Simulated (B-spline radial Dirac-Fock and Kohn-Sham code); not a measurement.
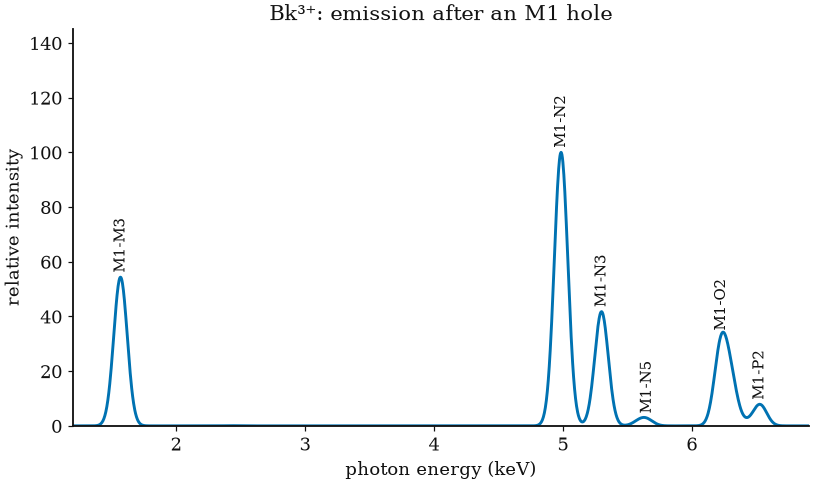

X-ray emission lines that fill an M1 (3s) hole, broadened by a Gaussian of 120 eV full width, as by a silicon detector. Multiplet splitting by the open shell is left out. Species: berkelium in charge state +3 (Bk³⁺) ([Rn] 5f8), inside a Watson sphere of charge −3 and radius 2.7 Å that stands in for a crystal. Computed with a radial B-spline solver: independent-particle rates on relativistic LDA orbitals of the hole state (multipoles to L = 3), energies from Dirac–Fock ΔSCF. Widths ruled by Coster–Kronig decay come out up to twice the measured ones in this model.

### How far apart are M1-N2 and M1-M3, and what is their intensity ratio?

3.42 keV apart, with M1-M3 at 0.54 of the intensity of M1-N2.

### What are the natural width, lifetime and fluorescence yield of the M1 hole?

Width 20.2 eV, lifetime 0.0327 fs, fluorescence yield 0.00799.

### What multipole carries the M1-N5 line?

E2; it is forbidden as an electric dipole and holds 0.80 % of the emission.

### Which line is the strongest, where is it and what share of the photons does it carry?

M1-N2 at 4.9857 keV, 39.7 % of the radiative decays.
